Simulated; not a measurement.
# Scatterers in a linear Os chain

Aim: how strongly do single defects scatter electrons in this chain?

Method: DFT PBE, plane waves, PAW; relaxation of a chain's period, in the first sound run; inputs show where later runs differ.

### 1. Starting point

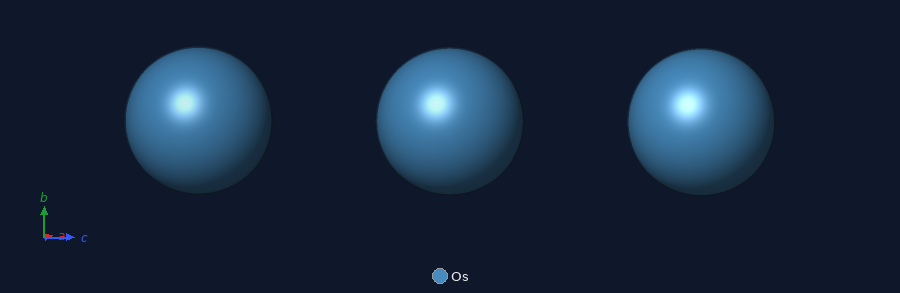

The cell as given, from the side, with the c axis across the page (osmium blue). 1×1×2 cells are drawn. Some periodic images of atoms are drawn too.

The cell holds 1 atom: 1 Os. Its edges and angles: a = 7.500 Å, b = 7.500 Å, c = 2.678 Å, α = 90.0°, β = 90.0°, γ = 90.0°. Vacuum lies along a and b. The structure's axis is c.

### 2. The relaxed wire

Band widths follow the bond lengths, so the chain is relaxed first. The atoms and the third cell vector are free; the box across stays fixed as vacuum. Moments are seeded so that a magnetic state can form if it lies lower. A Fermi-Dirac smearing is set since the result may be a metal. The pressure printed is a third of the stress's trace over the whole box, vacuum included; only the stress along the axis is relaxed.

File input.yaml:

```yaml
crystal:
  lattice:
    - [7.5, 0.0, 0.0]
    - [0.0, 7.5, 0.0]
    - [0.0, 0.0, 2.6784]
  atoms:
    - { symbol: Os, position: [0.5, 0.5, 0.0], spin: 1.5 }
magnetization:
  spin_polarized: true
kpoints:
  mp_grid: { grid: [1, 1, 30] }
scf:
  occupations: { method: fermi_dirac, width: 0.05 }
hamiltonian:
  xc: pbe
relax:
  cell: { fix: [a, b, alpha, beta, gamma] }
  max_steps: 60
```

Command:

```sh
> dft run input.yaml --threads 4 --pin off --max-ram 8192MiB --backend cpu --events-out ev --progress --plain --runs-dir out
```

Numbers of over 12 decimals in the logs are rounded to 6 here.

Log:

```text
Engine: dft, aarch64-unknown-linux-gnu
Pseudopotentials: kind: paw
Pseudopotential: Os, paw, valence charge 16, recommended cutoff 420 eV (normal), Os.paw
Functional definition: PBE
  parameter kappa = 0.804
  parameter beta = 0.066725
  exchange = pbe_x(kappa = kappa, mu = beta*pi^2/3)
  correlation = pbe_c(beta = beta)
Crystal: 1 atoms, lattice volume = 150.660 Å³
Basis set: ecut = 420 eV, 3009 PW (Γ), exchange–correlation on 108×108×36 points (8 copies of the dense FFT grid, shifted against one another)
Bands: 13, of which v1, the nominal top of the filled ones, is band 8 counted from 1 (7 counted from 0)
Symmetry: 16 space group operations
Space group: P4/mmm (ITA 123), of the structure as read, at distance tolerance 5.3e-5 Å
Magnetic group: BNS 123.339 (UNI 999), of the structure as read, at distance tolerance 5.3e-5 Å
k-points: 16 of 30
Non-local potential: Os, projectors of the file, l = 0: 3, l = 1: 2, l = 2: 2, l = 3: 1
PAW form: soft (Blöchl's): semilocal exchange-correlation on the pseudo side does not see the compensation charge
PAW one-centre angular grid: Os, 590 points (default); XC on 64 Gauss nodes
Initial density: superposition of atomic densities (neutral atoms: chi_scale 0, normalization atom)
Starting moments: Σ|m| = 1.5 μB on 1 of 1 site
Initial wavefunctions: pseudopotential atomic-orbital guess
Functional: x = pbe(κ = 0.804, μ = 0.219515), c = pbe(β = 0.066725)
iter 1 solved again at ethr=9.52e-4 eV; its pass at ethr=3.10e-3 eV (dr2=1.52e-1 eV) is discarded
SCF iter   1: F=—  HF=-11378.372527 eV  |F-HF|=—  |Δ(HF+E_count)|=         —  Δρ=1.26e-2 (↑1.26e-2 ↓1.26e-2)  dr2=1.55e-1  dr2_m=1.95e-1  M=1.804 μB ∫|m|=1.805 μB  β_m=0.30  ethr=9.52e-4  ⟨swp⟩=1.0  Hψ=2948  notcnv=0
Mixer restart at iter 1: flushing history
preconditioner: auto → LDOS  [metal: Δε(μ)=0.020 eV  Ē_g=5.087 eV  σ=0.050 eV  W_gap=0.10  n_scr=20 (ndim 8)  ℏωp=8.6 eV  f_vac=0.656  D(μ)=3.67/eV (n_scr^D=20)]
spin=Collinear: LDOS preconditioning applied to the charge; magnetization (m = ρ↑ − ρ↓) channel mixes plain (no charge-response kernel on spin).
SCF iter   2: F=—  HF=-11378.656697 eV  |F-HF|=—  |Δ(HF+E_count)|=         —  Δρ=1.73e-2 (↑1.28e-2 ↓1.73e-2)  dr2=9.83e-2  dr2_m=2.98e-1  M=2.476 μB ∫|m|=2.478 μB  β_m=1.00  ethr=9.52e-4  ⟨swp⟩=2.1  Hψ=532  notcnv=0
Mixer restart at iter 2: flushing history
SCF iter   3: F=—  HF=-11378.719938 eV  |F-HF|=—  |Δ(HF+E_count)|=   6.32e-2  Δρ=2.18e-3 (↑2.05e-3 ↓2.18e-3)  dr2=1.80e-2  dr2_m=2.17e-3  M=2.495 μB ∫|m|=2.499 μB  β_m=0.30  ethr=3.13e-4  ⟨swp⟩=3.1  Hψ=1038  notcnv=0
SCF iter   4: F=—  HF=-11378.724158 eV  |F-HF|=—  |Δ(HF+E_count)|=   4.22e-3  Δρ=1.74e-3 (↑1.31e-3 ↓1.74e-3)  dr2=8.83e-3  dr2_m=1.32e-3  M=2.525 μB ∫|m|=2.529 μB  β_m=0.55  ethr=1.13e-4  ⟨swp⟩=2.0  Hψ=593  notcnv=0
SCF iter   5: F=—  HF=-11378.732137 eV  |F-HF|=—  |Δ(HF+E_count)|=   7.98e-3  Δρ=1.40e-3 (↑7.99e-4 ↓1.40e-3)  dr2=1.94e-3  dr2_m=1.08e-3  M=2.591 μB ∫|m|=2.594 μB  β_m=0.74  ethr=5.52e-5  ⟨swp⟩=2.2  Hψ=697  notcnv=0  defer=2
SCF iter   6: F=—  HF=-11378.735812 eV  |F-HF|=—  |Δ(HF+E_count)|=   3.67e-3  Δρ=8.50e-4 (↑2.37e-4 ↓8.50e-4)  dr2=2.96e-4  dr2_m=3.33e-4  M=2.639 μB ∫|m|=2.643 μB  β_m=0.89  ethr=1.21e-5  ⟨swp⟩=2.0  Hψ=800  notcnv=0  defer=3
SCF iter   7: F=—  HF=-11378.736778 eV  |F-HF|=—  |Δ(HF+E_count)|=   9.66e-4  Δρ=4.87e-4 (↑8.41e-5 ↓4.87e-4)  dr2=1.20e-4  dr2_m=9.66e-5  M=2.644 μB ∫|m|=2.648 μB  β_m=0.94  ethr=1.85e-6  ⟨swp⟩=2.0  Hψ=813  notcnv=0  defer=3
SCF iter   8: F=—  HF=-11378.737088 eV  |F-HF|=—  |Δ(HF+E_count)|=   3.10e-4  Δρ=1.22e-4 (↑1.22e-4 ↓1.21e-4)  dr2=3.58e-5  dr2_m=1.07e-5  M=2.641 μB ∫|m|=2.645 μB  β_m=0.95  ethr=7.51e-7  ⟨swp⟩=2.0  Hψ=752  notcnv=0  defer=3
SCF iter   9: F=—  HF=-11378.737081 eV  |F-HF|=—  |Δ(HF+E_count)|=   6.82e-6  Δρ=5.22e-5 (↑3.02e-5 ↓5.22e-5)  dr2=3.26e-6  dr2_m=1.49e-6  M=2.640 μB ∫|m|=2.644 μB  β_m=0.97  ethr=2.24e-7  ⟨swp⟩=2.0  Hψ=695  notcnv=0  defer=3
SCF iter  10: F=—  HF=-11378.737080 eV  |F-HF|=—  |Δ(HF+E_count)|=   4.04e-7  Δρ=4.33e-5 (↑1.20e-5 ↓4.33e-5)  dr2=8.16e-7  dr2_m=7.61e-7  M=2.640 μB ∫|m|=2.644 μB  β_m=0.99  ethr=2.04e-8  ⟨swp⟩=2.1  Hψ=682  notcnv=0  defer=3
SCF iter  11: F=—  HF=-11378.737082 eV  |F-HF|=—  |Δ(HF+E_count)|=   1.38e-6  Δρ=1.13e-5 (↑2.28e-6 ↓1.13e-5)  dr2=5.40e-8  dr2_m=4.32e-8  M=2.640 μB ∫|m|=2.644 μB  β_m=0.87  ethr=5.10e-9  ⟨swp⟩=2.0  Hψ=700  notcnv=0  defer=3
SCF iter  12: F=—  HF=-11378.737082 eV  |F-HF|=—  |Δ(HF+E_count)|=   1.52e-8  Δρ=7.25e-6 (↑8.15e-7 ↓7.25e-6)  dr2=2.12e-8  dr2_m=1.83e-8  M=2.640 μB ∫|m|=2.644 μB  β_m=0.93  ethr=3.38e-10  ⟨swp⟩=2.0  Hψ=1376  notcnv=0
SCF iter  13: F=-11378.737082 eV  HF=-11378.737082 eV  |F-HF|=8.80e-10  |Δ(HF+E_count)|=   5.60e-8  Δρ=1.37e-6 (↑7.73e-8 ↓1.37e-6)  dr2=7.79e-10  dr2_m=6.34e-10  M=2.640 μB ∫|m|=2.644 μB  ethr=1.32e-10  ⟨swp⟩=3.8  Hψ=1092  notcnv=0
SCF 1 converged in 13 iterations: F = -11378.737082 eV  dr2 = 7.79e-10
  greatest PAW one-centre occupation: 1.000 electrons in one spin orbital (limit 2), on the Os atom at site 0 (counted from 0), in its partial waves of l = 0
relax step   1: F+E_penalty+E_count = -11378.73708192 eV  Δ(F+E_penalty+E_count) = +0.000e0 eV  max|allowed force component| = 0.000e0 eV/Å  Δτ_max = 0.0000 Å  P = -2.752 GPa  Ω = 150.660 Å³  fix = [a, b, alpha, beta, gamma]  reactions: a -0.156, b -0.156 GPa  (13 SCF iters, dr2 threshold 1.00e-7 eV, accepted)
Crystal: 1 atoms, lattice volume = 143.315 Å³
Basis set: ecut = 420 eV, 2817 PW (Γ), exchange–correlation on 108×108×36 points (8 copies of the dense FFT grid, shifted against one another)
Initial density: handed on by an earlier stage of this run
Starting moments: Σ|m| = 1.5 μB on 1 of 1 site; this step starts from the density that it was given
Initial wavefunctions: those handed on with the density
iter 1 solved again at ethr=3.37e-5 eV; its pass at ethr=3.10e-3 eV (dr2=5.39e-3 eV) is discarded
SCF iter   1: F=—  HF=-11379.103120 eV  |F-HF|=—  |Δ(HF+E_count)|=         —  Δρ=4.92e-3 (↑4.92e-3 ↓3.79e-3)  dr2=5.44e-3  dr2_m=2.20e-2  M=2.328 μB ∫|m|=2.332 μB  β_m=0.30  ethr=3.37e-5  ⟨swp⟩=1.2  Hψ=3027  notcnv=0
preconditioner: auto → LDOS  [metal: Δε(μ)=0.011 eV  Ē_g=5.666 eV  σ=0.050 eV  W_gap=0.05  n_scr=20 (ndim 8)  ℏωp=8.8 eV  f_vac=0.670  D(μ)=2.27/eV (n_scr^D=12)]
spin=Collinear: LDOS preconditioning applied to the charge; magnetization (m = ρ↑ − ρ↓) channel mixes plain (no charge-response kernel on spin).
[...]
relax step   4: F+E_penalty+E_count = -11379.57638001 eV  Δ(F+E_penalty+E_count) = -1.764e-1 eV  max|allowed force component| = 0.000e0 eV/Å  Δτ_max = 0.0000 Å  P = -0.511 GPa  Ω = 128.626 Å³  energy of the carried Pulay correction = +7.494e-4 eV  fix = [a, b, alpha, beta, gamma]  reactions: a -0.150, b -0.150 GPa  (9 SCF iters, dr2 threshold 1.00e-7 eV, accepted)
[...]
relax step   5: F+E_penalty+E_count = -11379.59964557 eV  Δ(F+E_penalty+E_count) = -2.327e-2 eV  max|allowed force component| = 0.000e0 eV/Å  Δτ_max = 0.0000 Å  P = -0.353 GPa  Ω = 126.726 Å³  energy of the carried Pulay correction = +8.208e-4 eV  fix = [a, b, alpha, beta, gamma]  reactions: a -0.145, b -0.145 GPa  (16 SCF iters, dr2 threshold 1.00e-7 eV, accepted)
[...]
relax step   6: F+E_penalty+E_count = -11379.56734269 eV  Δ(F+E_penalty+E_count) = +3.230e-2 eV  max|allowed force component| = 0.000e0 eV/Å  Δτ_max = 0.0000 Å  P = +1.334 GPa  Ω = 123.556 Å³  energy of the carried Pulay correction = +9.425e-4 eV  fix = [a, b, alpha, beta, gamma]  (9 SCF iters, dr2 threshold 1.00e-7 eV, rejected (line search))
[...]
relax step   7: F+E_penalty+E_count = -11379.60096735 eV  Δ(F+E_penalty+E_count) = -1.322e-3 eV  max|allowed force component| = 0.000e0 eV/Å  Δτ_max = 0.0000 Å  P = -0.127 GPa  Ω = 126.244 Å³  energy of the carried Pulay correction = +8.391e-4 eV  fix = [a, b, alpha, beta, gamma]  reactions: a -0.145, b -0.145 GPa  (12 SCF iters, accepted)
[...]
relax step   8: F+E_penalty+E_count = -11379.60098779 eV  Δ(F+E_penalty+E_count) = -2.044e-5 eV  max|allowed force component| = 0.000e0 eV/Å  Δτ_max = 0.0000 Å  P = -0.096 GPa  Ω = 126.179 Å³  energy of the carried Pulay correction = +8.415e-4 eV  fix = [a, b, alpha, beta, gamma]  reactions: a -0.145, b -0.145 GPa  (7 SCF iters, dr2 threshold 2.08e-8 eV, accepted)
Basis set: ecut = 420 eV, 2463 PW (Γ), exchange–correlation on 108×108×30 points (8 copies of the dense FFT grid, shifted against one another)
Initial wavefunctions: pseudopotential atomic-orbital guess (no wavefunctions were taken with the density)
iter 1 solved again at ethr=8.25e-8 eV; its pass at ethr=3.10e-3 eV (dr2=1.32e-5 eV) is discarded
SCF iter   1: F=—  HF=-11379.599816 eV  |F-HF|=—  |Δ(HF+E_count)|=         —  Δρ=9.45e-5 (↑9.45e-5 ↓9.45e-5)  dr2=7.45e-6  dr2_m=1.87e-12  M=0.000 μB ∫|m|=0.000 μB  β_m=0.65  ethr=8.25e-8  ⟨swp⟩=3.8  Hψ=3688  notcnv=0
preconditioner: auto → Resta (q_TF=auto, 1.934 Å⁻¹)  ε∞=2.9  [insulator: Δε(μ)=0.148 eV  Ē_g=6.764 eV  σ=0.050 eV  W_gap=0.63  n_scr=20 (ndim 8)  ℏωp=9.3 eV  f_vac=0.674  D(μ)=2.40/eV (n_scr^D=12)  ε∞_Penn≈2.9  vacuum switching on, ρ_ref=3.3e-3 e/Å³]
spin=Collinear: Resta preconditioning applied to the charge; magnetization (m = ρ↑ − ρ↓) channel mixes plain (no charge-response kernel on spin).
SCF iter   2: F=—  HF=-11379.599820 eV  |F-HF|=—  |Δ(HF+E_count)|=   4.04e-6  Δρ=3.44e-5 (↑3.44e-5 ↓3.43e-5)  dr2=1.04e-6  dr2_m=1.81e-12  M=0.000 μB ∫|m|=0.000 μB  β_m=0.54  ethr=4.66e-8  ⟨swp⟩=2.7  Hψ=682  notcnv=0
SCF iter   3: F=—  HF=-11379.599822 eV  |F-HF|=—  |Δ(HF+E_count)|=   1.92e-6  Δρ=1.60e-5 (↑1.60e-5 ↓1.60e-5)  dr2=2.42e-7  dr2_m=1.43e-12  M=0.000 μB ∫|m|=0.000 μB  β_m=0.77  ethr=6.52e-9  ⟨swp⟩=2.3  Hψ=526  notcnv=0
SCF iter   4: F=—  HF=-11379.599823 eV  |F-HF|=—  |Δ(HF+E_count)|=   1.06e-6  Δρ=1.81e-6 (↑1.81e-6 ↓1.77e-6)  dr2=2.52e-8  dr2_m=6.08e-13  M=0.000 μB ∫|m|=0.000 μB  β_m=0.89  ethr=1.51e-9  ⟨swp⟩=2.0  Hψ=546  notcnv=0
SCF iter   5: F=—  HF=-11379.599823 eV  |F-HF|=—  |Δ(HF+E_count)|=   7.10e-8  Δρ=2.00e-7 (↑2.00e-7 ↓1.98e-7)  dr2=1.98e-10  dr2_m=1.36e-13  M=0.000 μB ∫|m|=0.000 μB  β_m=0.94  ethr=1.58e-10  ⟨swp⟩=2.9  Hψ=702  notcnv=0
SCF iter   6: F=—  HF=-11379.599823 eV  |F-HF|=—  |Δ(HF+E_count)|=   9.46e-9  Δρ=9.34e-8 (↑8.06e-8 ↓9.34e-8)  dr2=3.99e-11  dr2_m=8.95e-14  M=0.000 μB ∫|m|=0.000 μB  β_m=0.97  ethr=1.24e-12  ⟨swp⟩=2.1  Hψ=556  notcnv=0
SCF iter   7: F=—  HF=-11379.599823 eV  |F-HF|=—  |Δ(HF+E_count)|=  1.40e-10  Δρ=1.43e-8 (↑8.27e-9 ↓1.43e-8)  dr2=6.03e-13  dr2_m=3.48e-14  M=0.000 μB ∫|m|=0.000 μB  β_m=0.99  ethr=1.00e-12  ⟨swp⟩=2.3  Hψ=530  notcnv=0
SCF iter   8: F=-11379.599823 eV  HF=-11379.599823 eV  |F-HF|=5.46e-12  |Δ(HF+E_count)|=    0.00e0  Δρ=2.96e-9 (↑2.96e-9 ↓1.44e-9)  dr2=7.27e-15  dr2_m=2.99e-15  M=0.000 μB ∫|m|=0.000 μB  ethr=1.00e-12  ⟨swp⟩=3.6  Hψ=1405  notcnv=0
the starting moments were not kept: the SCF closed with an absolute magnetisation of 4.5e-7 μB, where they sum to 1.5 μB in size (1 site). That is at most 0.1 of that sum. Measured as dr2_m measures the in/out step, that magnetisation stands 6.5e-14 eV from none, at or under the dr2_threshold of 1.0e-11 eV: it is no larger than a step whose dr2_m would equal this threshold.
SCF 9 converged in 8 iterations: F = -11379.599823 eV  dr2 = 7.27e-15
relax step   9: F+E_penalty+E_count = -11379.59982341 eV  Δ(F+E_penalty+E_count) = +1.164e-3 eV  max|allowed force component| = 0.000e0 eV/Å  Δτ_max = 0.0000 Å  P = -0.096 GPa  Ω = 126.179 Å³  fix = [a, b, alpha, beta, gamma]  reactions: a -0.144, b -0.144 GPa  stress off target by 1.25e-3 GPa on what of the cell is left free  SCF on the basis re-selected at this cell (its energy is not comparable with the rows above)  (8 SCF iters)
basis re-selected at this cell: Δ(F+E_penalty+E_count) = +1.164e-3 eV, ΔP = -0.001 GPa vs the last step (what re-selecting the basis moved, of the pressure what is left beyond the Pulay correction that the steps carried, after the strain that the cell walked since its last selection, with what the two solves' SCF thresholds leave and, on support functions, any second-order correction that the steps lacked; it is no measure of the basis error at this ecutwfc). The dense FFT grid was sized anew with the basis: this SCF ran on 54×54×15 points, the steps before it on 54×54×18, so part of this shift can come from that change (see relax.cell in the input reference). [rest of the remark cut]
SCF converged after 8 iterations
Magnetization: 0.0000 μB (8.0000 up, 8.0000 down)
Absolute magnetization: 0.0000 μB (∫|ρ↑−ρ↓|, with the PAW one-centre terms)
Spin contamination: 0.0000 ħ² per cell (⟨S²⟩ above its minimum at these occupations)
Per-site moments (μB) at R_I (Å): [(2.8920849313660547e-7, 0.925311)]
Free energy (F): -11379.599823 eV
Harris-Foulkes:  -11379.599823 eV  (|F-HF|=5.46e-12)
Internal energy: -11379.579400 eV  (E = F + TS)
E sigma→0 (E₀):  -11379.589612 eV
Entropy (-TS):   -0.020424 eV (-20.424 meV/atom)
Fermi energy:    -1.917093 eV
--- Per-component energies (eV) ---
  E_band       = -489.645845
  E_kinetic    = 561.054697
  E_local      = -4048.185797  (includes V_loc(G=0)·N_el)
  E_nonlocal   = 0.079251
  E_hartree    = 1742.766519
  E_xc         = -262.296664
  E_vxc        = -277.835237  (∫ρ·V_xc dr)
  E_paw        = -9012.357903  (= ΣΔE_a)
  E_vpaw       = -210.291730  (= ΣTr[D̂ρ^β])
  E_aug_tail   = -0.000070  (compensation charges beyond the density's cutoff)
  E_ewald      = -360.639432
  E_smearing   = -0.020424  (= −TS)
  E_closure    = -0.000000  (closes the sum)
  Σ components = -11379.599823   (vs F -11379.599823, Δ=0.00e0)
--- Forces (eV/Å), atoms counted from 1 ---
  atom   1  Os     0.00000000     0.00000000     0.00000000
  max |Σ_I F_I| component: 7.57e-29 eV/Å
--- Stress (GPa, compression-positive) ---
       -0.143900       0.000000       0.000000
        0.000000      -0.143900       0.000000
        0.000000       0.000000      -0.001249
  P = ⅓ Tr σ = -0.0963 GPa (-0.963 kbar)
--- Relaxed structure (8 steps of the walk, 7 accepted, 1 SCFs on fresh bases) ---
  F+E_penalty+E_count = -11379.59982341 eV   max|allowed force component| = 0.000e0 eV/Å   (the final SCF, on the basis selected at the relaxed cell)
  cell:  # Å, volume = 126.1787 Å³
    - [7.5, 0.0, 0.0]
    - [0.0, 7.5, 0.0]
    - [0.0, 0.0, 2.243177]
  atoms:
    - { symbol: Os, position: [0.5, 0.5, 0.0] }
```

Run time: 13 s. Hardware: 4 threads of Arm Neoverse V1, shared host; peak memory 0.42 GiB.

Relaxation path:

```csv
step,energy less that of the first step (eV),largest force component (eV/Å),pressure (GPa),volume (Å³)
1,0.0000,0.0000,-2.75,150.66
2,-0.3618,0.0000,-2.48,143.32
3,-0.6629,0.0000,-2.10,135.97
4,-0.8393,0.0000,-0.51,128.63
5,-0.8626,0.0000,-0.35,126.73
6,-0.8303,0.0000,1.33,123.56
7,-0.8639,0.0000,-0.13,126.24
8,-0.8639,0.0000,-0.10,126.18
9*,-0.8627,0.0000,-0.10,126.18
```

Relaxation steps marked * repeat the geometry before them on a plane-wave basis chosen anew for their cell, so energy and pressure can jump there. Relaxation step 6 was tried and not accepted.

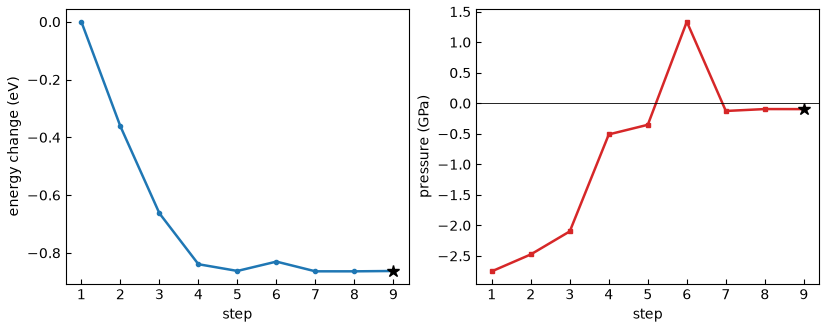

Energy and pressure along the relaxation. Stars mark steps on a basis chosen anew.

```csv
cell as run,before,after,change
c (Å),2.678,2.243,-16.2 %
```

The relaxed structure:

```cif
data_structure
_symmetry_space_group_name_H-M 'P 1'
_symmetry_Int_Tables_number 1
_cell_length_a 7.5000
_cell_length_b 7.5000
_cell_length_c 2.2432
_cell_angle_alpha 90.000
_cell_angle_beta 90.000
_cell_angle_gamma 90.000
_cell_volume 126.18
loop_
_atom_site_label
_atom_site_type_symbol
_atom_site_fract_x
_atom_site_fract_y
_atom_site_fract_z
_atom_site_occupancy
Os1 Os 0.50000 0.50000 0.00000 1
```

This step gave:

```
energy at zero smearing    : -11379.5896 eV
cell length along the wire : 2.243 Å
```

The cell's length comes to 2.243 Å with no moment. That is -16 % against the start, more than a small adjustment.

The cell shrank by 16.2 % in its periodic edges.

(Continued in part 2 of 6.)

[Logs are printed without paths, hosts, clocks, repeated set-up lines and the standing remarks that a program may print on its own settings, such as how far it seeks lower states.]

[Hosts, paths, dates, database ids (printed as entryN), source tags and the programs' standing remarks are cut or masked in the printed files.]
